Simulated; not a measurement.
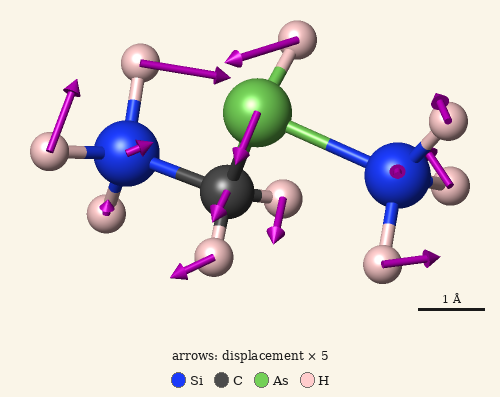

A relaxation of CH$_{9}$AsSi$_{2}$. The starting structure is drawn; purple arrows show the displacements, magnified 5 times. The two geometries are superimposed by the best rigid fit.

Style: ball-and-stick. Shown at a tilt.

The start comes from PBE-D4/def2-SVP.

The calculation used an electronic-structure code, RKS PBE0-D4/def2-TZVP. Settings: force threshold 0.005 eV/Å; at most 150 steps.

### Atoms of which element are displaced furthest, and by how much?

Hydrogen: up to 0.29 Å, against 0.19 Å for arsenic.

### What did the optimiser do to the structure, and how much energy did it gain?

Over 16 geometry steps the energy falls by 4.85 kJ/mol. Largest force component: 0.5 eV/Å at the start, 0.005 eV/Å at the end. The largest move after the best rigid fit is that of an H atom, 0.29 Å. By element the largest moves are H 0.29 Å, As 0.19 Å, C 0.12 Å, Si 0.09 Å. Some distances before and after: As–Si 2.389 → 2.362 Å, As–C 2.015 → 1.989 Å, C–Si 1.895 → 1.872 Å, H–Si 1.506 → 1.487 Å. The run took 89 s on 4 threads of Arm Neoverse V1, on a shared host.
